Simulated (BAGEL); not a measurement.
**C2H8Al− (SMILES [CH3][AlH2-][CH3]) at HF/6-31G(d) (density fitting with qzvpp-jkfit, spherical functions)**

Aim: the vertical ionisation energy of C2H8Al− at HF/6-31G* (density fitting with qzvpp-jkfit, spherical functions), from 2 runs. 

The results are computed with BAGEL 1.2.2.

1 further run of the same task is left out (set aside as unsound or not needed).

### Step 1. The system as given

C2H8Al−: 11 atoms, total charge -1, spin state singlet. As SMILES, `[CH3][AlH2-][CH3]`. Geometry: a GFN2-xTB relaxation, a rough one for these elements and not checked as a minimum.

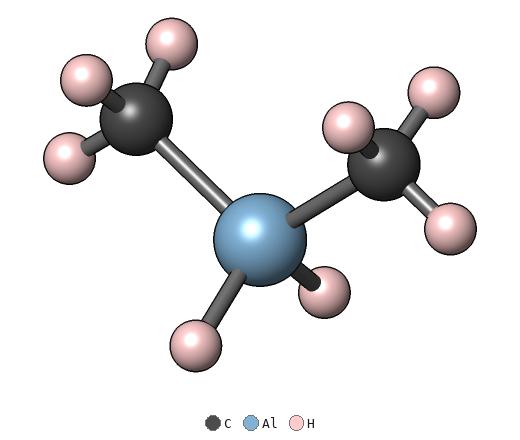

The structure, seen from a chosen angle (carbon dark grey, aluminium light blue, hydrogen pink).

### Step 2. A single-point energy at HF/6-31G(d) (density fitting with qzvpp-jkfit, spherical functions)

Contents of input.json:

```json
{ "bagel" : [

{
  "title" : "molecule",
  "basis" : "6-31gs.json",
  "df_basis" : "qzvpp-jkfit",
  "angstrom" : true,
  "geometry" : [
    { "atom" : "C", "xyz" : [      -1.317950,       1.026470,      -0.430540 ] },
    { "atom" : "Al", "xyz" : [      -0.224890,      -0.700690,      -0.315170 ] },
    { "atom" : "C", "xyz" : [       1.519070,      -0.400270,       0.714470 ] },
    { "atom" : "H", "xyz" : [      -2.254320,       0.874660,      -0.987450 ] },
    { "atom" : "H", "xyz" : [      -0.807890,       1.852900,      -0.946460 ] },
    { "atom" : "H", "xyz" : [      -1.625610,       1.436110,       0.542390 ] },
    { "atom" : "H", "xyz" : [       0.125860,      -1.206340,      -1.814870 ] },
    { "atom" : "H", "xyz" : [      -1.101610,      -1.835020,       0.441000 ] },
    { "atom" : "H", "xyz" : [       2.192100,       0.339670,       0.256880 ] },
    { "atom" : "H", "xyz" : [       1.381700,      -0.064850,       1.752770 ] },
    { "atom" : "H", "xyz" : [       2.113530,      -1.322660,       0.786970 ] }
  ]
},

{ "title" : "hf", "charge" : -1 },

{ "title" : "print", "file" : "orbitals.molden", "orbitals" : true }

]}
```

The basis set 6-31G* is read from a file made from the Basis Set Exchange's data (not shown).

On the command line:

```
BAGEL_NUM_THREADS=1 BAGEL input.json > input.out
```

Standard output:

```text
* using 1 threads per process

  ===============================================================
  ===============================================================

  *** Geometry ***

  { "atom" : "C", "xyz" : [     -2.490565,      1.939747,     -0.813603 ] },
  { "atom" : "Al", "xyz" : [     -0.424981,     -1.324112,     -0.595585 ] },
  { "atom" : "C", "xyz" : [      2.870626,     -0.756401,      1.350153 ] },
  { "atom" : "H", "xyz" : [     -4.260047,      1.652868,     -1.866010 ] },
  { "atom" : "H", "xyz" : [     -1.526691,      3.501474,     -1.788550 ] },
  { "atom" : "H", "xyz" : [     -3.071958,      2.713855,      1.024969 ] },
  { "atom" : "H", "xyz" : [      0.237841,     -2.279652,     -3.429607 ] },
  { "atom" : "H", "xyz" : [     -2.081741,     -3.467685,      0.833369 ] },
  { "atom" : "H", "xyz" : [      4.142469,      0.641883,      0.485433 ] },
  { "atom" : "H", "xyz" : [      2.611035,     -0.122549,      3.312255 ] },
  { "atom" : "H", "xyz" : [      3.993993,     -2.499465,      1.487158 ] },

  Number of auxiliary basis functions:      422

  Since a DF basis is specified, we compute 2- and 3-index integrals:
    o Being stored without compression. Storage requirement is 0.013 GB

  Number of basis functions:       62
  Number of electrons      :       33

    * METHOD: MOLECULE                             0.13

  *** RHF ***

  === Nuclear Repulsion ===
   101.3125331227

      * DIIS with orbital gradients will be used.

  === RHF iteration (6-31gs.json) ===
      0       -322.13512644          0.02117778           0.02
      1       -322.26688376          0.00837255           0.02
      2       -322.29192627          0.00150113           0.02
      3       -322.29299716          0.00018051           0.02
      4       -322.29301274          0.00004067           0.02
      5       -322.29301438          0.00000595           0.02
      6       -322.29301441          0.00000123           0.02
      7       -322.29301441          0.00000022           0.02
      8       -322.29301441          0.00000006           0.02
      9       -322.29301441          0.00000001           0.02
    * SCF iteration converged.

    * Permanent dipole moment:
           (   -0.292958,    -0.915888,    -0.415011) a.u.

    * METHOD: HF                                   0.29

    * METHOD: PRINT                                0.01

  ===============================================================
```

It took 0.56 s on 1 thread of Arm Neoverse V2, shared host.

### Step 3. Doublet neutral C2H8Al

Contents of calc.json:

```json
{ "bagel" : [

{
  "title" : "molecule",
  "basis" : "6-31gs.json",
  "df_basis" : "qzvpp-jkfit",
  "angstrom" : "true",
  "geometry" : [
    { "atom" : "C", "xyz" : [      -1.317950,       1.026470,      -0.430540 ] },
    { "atom" : "Al", "xyz" : [      -0.224890,      -0.700690,      -0.315170 ] },
    { "atom" : "C", "xyz" : [       1.519070,      -0.400270,       0.714470 ] },
    { "atom" : "H", "xyz" : [      -2.254320,       0.874660,      -0.987450 ] },
    { "atom" : "H", "xyz" : [      -0.807890,       1.852900,      -0.946460 ] },
    { "atom" : "H", "xyz" : [      -1.625610,       1.436110,       0.542390 ] },
    { "atom" : "H", "xyz" : [       0.125860,      -1.206340,      -1.814870 ] },
    { "atom" : "H", "xyz" : [      -1.101610,      -1.835020,       0.441000 ] },
    { "atom" : "H", "xyz" : [       2.192100,       0.339670,       0.256880 ] },
    { "atom" : "H", "xyz" : [       1.381700,      -0.064850,       1.752770 ] },
    { "atom" : "H", "xyz" : [       2.113530,      -1.322660,       0.786970 ] }
  ]
},

{ "title" : "uhf", "nopen" : 1 },

{ "title" : "print", "file" : "orbitals.molden", "orbitals" : "true" }

]}
```

The basis set 6-31G* is read from a file made from the Basis Set Exchange's data (not shown).

On the command line:

```
BAGEL_NUM_THREADS=1 BAGEL calc.json > calc.out
```

Standard output:

```text
* using 1 threads per process

  ===============================================================
  ===============================================================

  *** Geometry ***

  { "atom" : "C", "xyz" : [     -2.490565,      1.939747,     -0.813603 ] },
  { "atom" : "Al", "xyz" : [     -0.424981,     -1.324112,     -0.595585 ] },
  { "atom" : "C", "xyz" : [      2.870626,     -0.756401,      1.350153 ] },
  { "atom" : "H", "xyz" : [     -4.260047,      1.652868,     -1.866010 ] },
  { "atom" : "H", "xyz" : [     -1.526691,      3.501474,     -1.788550 ] },
  { "atom" : "H", "xyz" : [     -3.071958,      2.713855,      1.024969 ] },
  { "atom" : "H", "xyz" : [      0.237841,     -2.279652,     -3.429607 ] },
  { "atom" : "H", "xyz" : [     -2.081741,     -3.467685,      0.833369 ] },
  { "atom" : "H", "xyz" : [      4.142469,      0.641883,      0.485433 ] },
  { "atom" : "H", "xyz" : [      2.611035,     -0.122549,      3.312255 ] },
  { "atom" : "H", "xyz" : [      3.993993,     -2.499465,      1.487158 ] },

  Number of auxiliary basis functions:      422

  Since a DF basis is specified, we compute 2- and 3-index integrals:
    o Being stored without compression. Storage requirement is 0.013 GB

  Number of basis functions:       62
  Number of electrons      :       33

    * METHOD: MOLECULE                             0.13

  *** Open-shell HF ***

  === Nuclear Repulsion ===
   101.3125331227

      * DIIS with orbital gradients will be used.

  === UHF iteration (6-31gs.json) ===
      0       -321.98282502          0.04073933           0.05
      1       -322.11665352          0.01677232           0.05
      2       -322.14093511          0.00774161           0.05
      3       -322.14687866          0.00116984           0.05
      4       -322.14784581          0.00026176           0.05
      5       -322.14797981          0.00006146           0.05
      6       -322.14799211          0.00002898           0.05
      7       -322.14799402          0.00002587           0.05
      8       -322.14799466          0.00002684           0.05
      9       -322.14799282          0.00001993           0.05
     10       -322.14799140          0.00000644           0.05
     11       -322.14799140          0.00000194           0.05
     12       -322.14799142          0.00000095           0.05
     13       -322.14799143          0.00000053           0.05
     14       -322.14799143          0.00000033           0.05
     15       -322.14799144          0.00000018           0.05
     16       -322.14799144          0.00000010           0.05
     17       -322.14799144          0.00000006           0.05
     18       -322.14799144          0.00000004           0.05
     19       -322.14799144          0.00000004           0.04
     20       -322.14799144          0.00000004           0.05
     21       -322.14799144          0.00000003           0.04
     22       -322.14799144          0.00000002           0.04
     23       -322.14799144          0.00000001           0.04
    * SCF iteration converged.

    * S^2 (UHF) is 0.8164

    * Permanent dipole moment:
           (    0.217470,     0.664814,     0.291463) a.u.

    * METHOD: UHF                                  1.25

    * METHOD: PRINT                                0.01

  ===============================================================
```

Wall time 1.5 s (1 thread of Arm Neoverse V2, shared host).

### Step 4. Outcome

At HF/6-31G* (density fitting with qzvpp-jkfit, spherical functions):

| quantity | value |
| --- | --- |
| singlet C2H8Al−: total energy | -322.29301 Eh |
| singlet C2H8Al−: HOMO energy | -5.04 eV |
| singlet C2H8Al−: LUMO energy | 8.74 eV |
| singlet C2H8Al−: HOMO–LUMO gap (to an unbound level, set by the basis) | 13.78 eV |
| doublet neutral C2H8Al: total energy | -322.14799 Eh |
| doublet neutral C2H8Al: dipole moment | 1.93 D |
| doublet neutral C2H8Al: ⟨S²⟩ | 0.816 |
| vertical detachment energy (to the doublet neutral) | 3.946 eV |

What this shows: Removing an electron at fixed nuclei costs 3.95 eV (381 kJ/mol). −ε(HOMO) before ionisation, 5.04 eV, is 1.09 eV above this ionisation energy.
